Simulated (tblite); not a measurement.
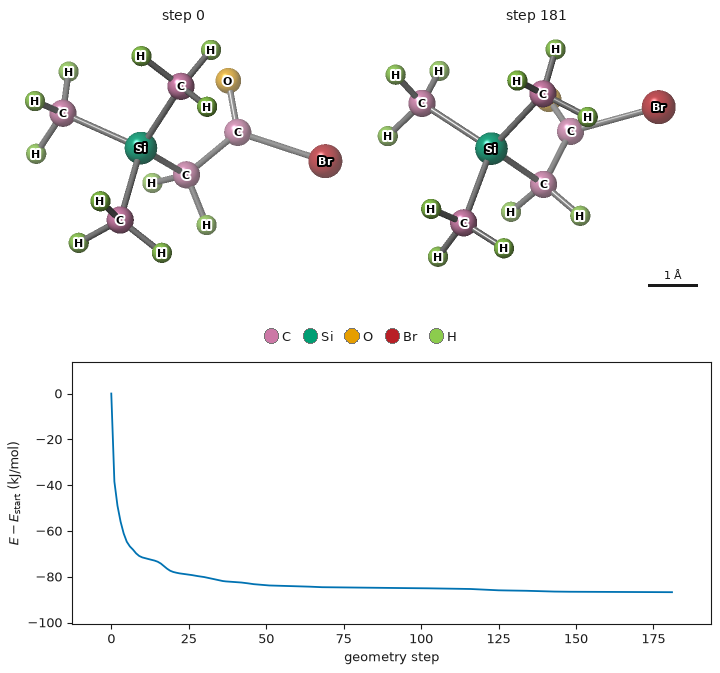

First and last geometry of a relaxation of C$_{5}$H$_{11}$BrOSi, with the history of the run. Style: ball-and-stick. Shown from a free direction.

Level of theory: GFN2-xTB geometry optimisation, gas phase (tblite). 

Read the history and describe the run.

It converged. Over 181 geometry steps the energy falls by 86.8 kJ/mol. The atom that moves furthest after the best rigid fit is the Br atom (1.22 Å). By element the largest moves are Br 1.22 Å, O 0.92 Å, H 0.89 Å, C 0.45 Å, Si 0.11 Å. Some distances before and after: C–Si 1.828 → 1.961 Å, Br–C 1.924 → 2.009 Å, C–H 1.138 → 1.085 Å, C–Si 1.849 → 1.901 Å. Bond angles that change, for instance: Si–C–C 117.2° → 108.2°, Si–C–H 104.6° → 112.0°, H–C–H 103.1° → 110.4°. Among other motions, groups turn about C–Si by about 40°, C–Si by about 35°, C–Si by about 20°.
